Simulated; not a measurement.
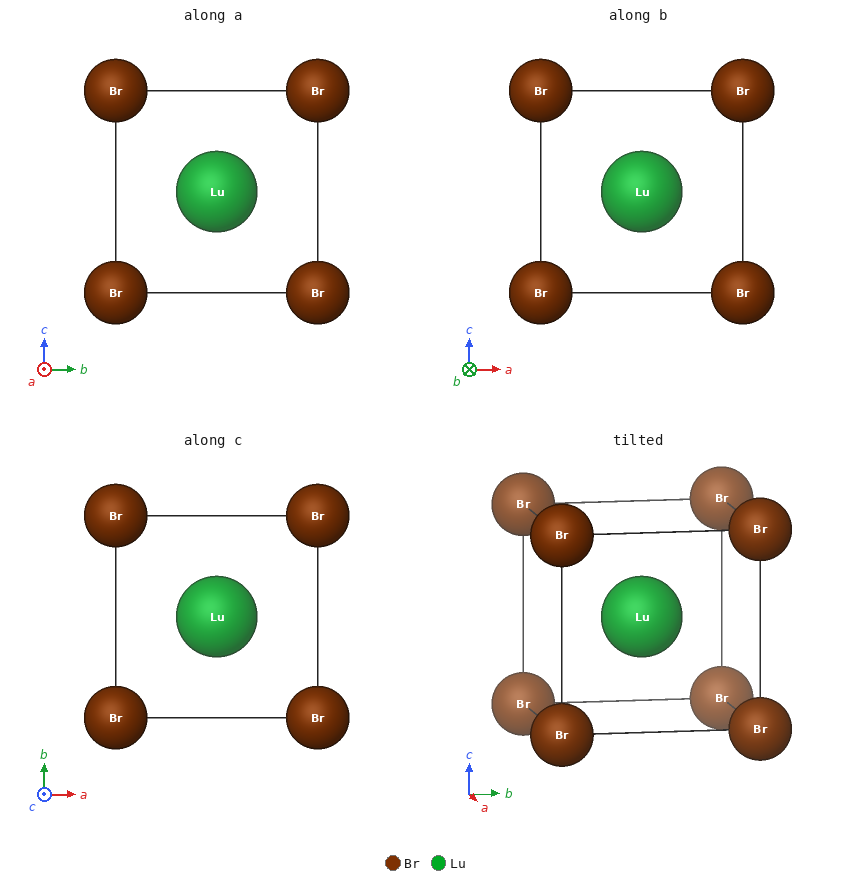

The crystal in a spheres-only representation, seen along the a axis, along the b axis, along the c axis and slightly off an axis. Lines trace the edges of the conventional unit cell.

Lattice parameters: a = 3.823 Å, b = 3.823 Å, c = 3.823 Å, α = 90.00°, β = 90.00°, γ = 90.00°. Put a along x and b in the xy plane.

Set out the cell and atoms as a POSCAR file.

Answer.
```
Br Lu
1.0
     3.823    0.000    0.000
     0.000    3.823    0.000
     0.000    0.000    3.823
Br Lu
1 1
Direct
  0.0000 0.0000 0.0000
  0.5000 0.5000 0.5000
```

The model was built from a generated cell, made by putting these elements into a known structure type (the compound may or may not exist in this form). The atoms were relaxed in a fixed cell with DFT, PAW plane waves, LDA.

At this level of theory the cell isn't at rest (stretched, at -9 GPa), so its distances can differ from those at equilibrium, the more so the softer the solid.

Run time: the run behind this (2 atoms in its input) needed 5.6 s of wall time on 2 threads of Intel Xeon Platinum 8488C (Sapphire Rapids), with a peak memory of 0.42 GiB. The host was shared with other jobs. The program was a development build.
